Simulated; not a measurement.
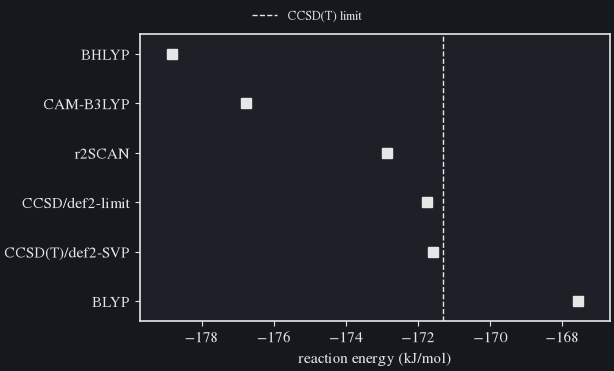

Electronic reaction energy of AlBH₄O ([BH2][AlH][OH]) + CH₃FO (OCF) → CH₄AlFO₂ ([OH][AlH][O]CF) + BH₃ (B) (SMILES in brackets) at several levels (functionals in def2-TZVPP unless a basis is named), isolated molecules at PBE0-D4 triple-zeta geometries, minima by their frequencies, no zero-point or thermal terms. The line is frozen-core CCSD(T) at the basis limit (MP2 extrapolated from triple and quadruple zeta, plus CCSD(T) less MP2 in a smaller set). The distance of CCSD(T)/def2-SVP to the limit includes basis error.

What range do the values span, the line included?

Answer. From −178.8 kJ/mol (BHLYP) to −167.6 kJ/mol (BLYP).

Give the values.

Answer.
| level | kJ/mol | less CCSD(T) limit |
| --- | --- | --- |
| BHLYP | −178.8 | −7.5 |
| CAM-B3LYP | −176.8 | −5.5 |
| r2SCAN | −172.9 | −1.5 |
| CCSD/def2-limit | −171.8 | −0.4 |
| CCSD(T)/def2-SVP | −171.6 | −0.3 |
| BLYP | −167.6 | 3.8 |
| CCSD(T) limit | −171.3 | 0.0 |

Note: one conformer of each flexible molecule.
